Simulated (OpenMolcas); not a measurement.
**FNO-MP2/cc-pCVTZ (RICD fitting, virtual fraction 0.5) run of ClNa (SMILES [Na][Cl])**

Aim: the energy change on altering one bond length of ClNa at FNO-MP2/cc-pCVTZ (RICD fitting, virtual fraction 0.5), from 2 runs. 

The results are computed with OpenMolcas 26.06.

**1. The structure to begin with**

The species is ClNa (2 atoms), typed as a singlet with charge 0. As SMILES, `[Na][Cl]`. Geometry: relaxed at PBE0-D4/def2-TZVP.

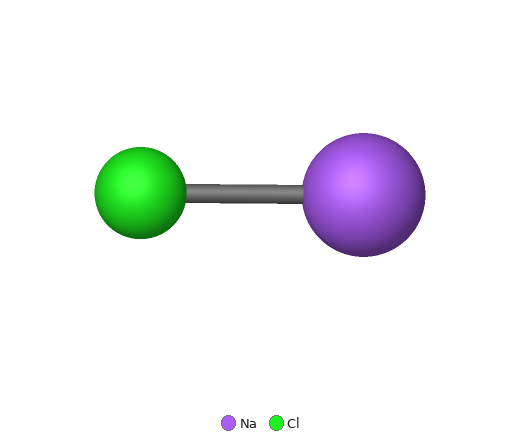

The structure, seen from a chosen angle (sodium purple, chlorine green).

**2. The energy at FNO-MP2/cc-pCVTZ (RICD fitting, virtual fraction 0.5)**

File job.inp:

```
&GATEWAY
  BasLib = $CurrDir
  Coord
  2
  bohr
  Na    -1.87007297     0.57466571    -0.97698841
  Cl     1.92581989    -0.68823825     0.98454731
  Basis = cc-pCVTZ
  Group = NoSym
  RICD

&SEWARD

&SCF
  PrOrbitals = 0

&MBPT2
  FNOMP2 = 0.5
  DoMP2
  Frozen = 6
```

The basis set cc-pCVTZ is read from a file made from the Basis Set Exchange's data (not shown).

Command:

```bash
$ export MOLCAS_MEM=1860
$ pymolcas job.inp > job.log
```

The log of the run:

```text
--- Start Module: gateway ---

                                              &GATEWAY

                       available to each process: 1.9 GB of memory, 1 thread

 Basis Set     1 Label: NA.CC-PCVTZ
 Basis set is read from library:.
 basistype.tbl is not found

 Basis Set     2 Label: CL.CC-PCVTZ
 Basis set is read from library:.
 basistype.tbl is not found

++    Symmetry information:
      ---------------------

                    Character Table for C1

                             E
                    a        1  x, y, xy, Rz, z, xz, Ry, yz, Rx, I
--

++    Basis set information:
      ----------------------

      Basis set label: NA.CC-PCVTZ.........

      Electronic valence basis set:
      ------------------
      Associated Effective Charge  11.000000 au
      Associated Actual Charge     11.000000 au
      Nuclear Model: Point charge

[... 86 lines left out ...]
      Nuclear repulsion energy =   41.97073435
[... 44 lines left out ...]
                                   SCF        iterations: Energy and convergence statistics
[... 17 lines left out ...]
 *                                             SCF/KS-DFT Program, Final results                                             *
[... 37 lines left out ...]
      Dipole Moment (debye):
[... 31 lines left out ...]
      Nuclear repulsion energy =   41.97073435
[... 58 lines left out ...]
-------------------------------------------------------
 End FNO-MP2 section
-------------------------------------------------------

       SCF energy                           =     -621.4544743332 a.u.
       Second-order correlation energy      =       -0.4640413378 a.u.
       ( Opposite-Spin contribution         =       -0.3435577904 )
       ( Same-Spin contribution             =       -0.1193596713 )
       ( Truncation error estimate          =       -0.0011238761 )

       Total energy                         =     -621.9185156710 a.u.

       Reference weight ( Cref**2 )         =        0.90971

::    Total MBPT2 energy                             -621.9185156710

       Zeroth-order energy (E0)             =     -335.5807695189 a.u.

       Shanks-type energy S1(E)             =     -621.9192701457 a.u.

--- Stop Module: mbpt2 /rc=_RC_ALL_IS_WELL_ ---

.##################.
.# Happy landing! #.
.##################.

    Timing: Wall=6.24 User=5.59 System=0.63
```

It took 6.6 s on 1 thread of Arm Neoverse V1, shared host; peak memory 0.092 GiB.

**3. The distorted shape, same level**

File job.inp:

```
>>> EXPORT MOLCAS_PRINT=2

&GATEWAY
  BasLib=$CurrDir
  Coord
  2
  bohr
  Na    -2.81908398     0.89040493    -1.46739123
  Cl     1.92581989    -0.68823825     0.98454731
  Basis=cc-pCVTZ
  Group=NoSym
  RICD

&SEWARD

&SCF
  PrOrbitals=0

&MBPT2
  FNOMP2=0.5
  DoMP2
  Frozen=6
```

The basis set cc-pCVTZ is read from a file made from the Basis Set Exchange's data (not shown).

Command:

```bash
$ export MOLCAS_MEM=1860
$ pymolcas job.inp > job.log
```

The log of the run:

```text
--- Start Module: gateway ---

                                              &GATEWAY

                       available to each process: 1.9 GB of memory, 1 thread

 Basis Set     1 Label: NA.CC-PCVTZ
 Basis set is read from library:.
 basistype.tbl is not found

 Basis Set     2 Label: CL.CC-PCVTZ
 Basis set is read from library:.
 basistype.tbl is not found

++    Symmetry information:
      ---------------------

                    Character Table for C1

                             E
                    a        1  x, y, xy, Rz, z, xz, Ry, yz, Rx, I
--

++    Basis set information:
      ----------------------

      Basis set label: NA.CC-PCVTZ.........

      Electronic valence basis set:
      ------------------
      Associated Effective Charge  11.000000 au
      Associated Actual Charge     11.000000 au
      Nuclear Model: Point charge

[... 86 lines left out ...]
      Nuclear repulsion energy =   33.57632061
[... 44 lines left out ...]
                                   SCF        iterations: Energy and convergence statistics
[... 17 lines left out ...]
 *                                             SCF/KS-DFT Program, Final results                                             *
[... 37 lines left out ...]
      Dipole Moment (debye):
[... 31 lines left out ...]
      Nuclear repulsion energy =   33.57632061
[... 58 lines left out ...]
-------------------------------------------------------
 End FNO-MP2 section
-------------------------------------------------------

       SCF energy                           =     -621.4346520326 a.u.
       Second-order correlation energy      =       -0.4626987069 a.u.
       ( Opposite-Spin contribution         =       -0.3429649829 )
       ( Same-Spin contribution             =       -0.1185864178 )
       ( Truncation error estimate          =       -0.0011473063 )

       Total energy                         =     -621.8973507395 a.u.

       Reference weight ( Cref**2 )         =        0.90883

::    Total MBPT2 energy                             -621.8973507395

       Zeroth-order energy (E0)             =     -343.9696434317 a.u.

       Shanks-type energy S1(E)             =     -621.8981236215 a.u.

--- Stop Module: mbpt2 /rc=_RC_ALL_IS_WELL_ ---

.##################.
.# Happy landing! #.
.##################.

    Timing: Wall=6.06 User=5.55 System=0.50
```

Run time: 6.3 s. Hardware: 1 thread of Arm Neoverse V1, shared host; peak memory 0.092 GiB.

**4. Results**

At FNO-MP2/cc-pCVTZ (RICD fitting, virtual fraction 0.5), 6 core orbitals frozen:

| quantity | value |
| --- | --- |
| first shape: total energy | -621.91852 Eh |
| first shape: dipole moment (mean-field density) | 9.15 D |
| first shape: HOMO energy (Hartree–Fock orbitals) | -9.59 eV |
| first shape: LUMO energy (Hartree–Fock orbitals) | -0.44 eV |
| first shape: HOMO–LUMO gap (Hartree–Fock orbitals) | 9.15 eV |
| first shape: correlation energy (6 core orbitals frozen) | -464.0 mEh |
| distorted shape: total energy | -621.89735 Eh |
| distorted shape: dipole moment (mean-field density) | 11.85 D |
| distorted shape: HOMO energy (Hartree–Fock orbitals) | -8.83 eV |
| distorted shape: LUMO energy (Hartree–Fock orbitals) | -0.86 eV |
| distorted shape: HOMO–LUMO gap (Hartree–Fock orbitals) | 7.97 eV |
| distorted shape: correlation energy (6 core orbitals frozen) | -462.7 mEh |
| energy change with the Na1–Cl2 bond stretched from 2.358 to 2.947 Å | 0.576 eV |

In words: With the Na1–Cl2 bond stretched from 2.358 to 2.947 Å the energy rises by 0.58 eV (55.6 kJ/mol). The first shape isn't relaxed at this level, so the change isn't measured from a minimum.
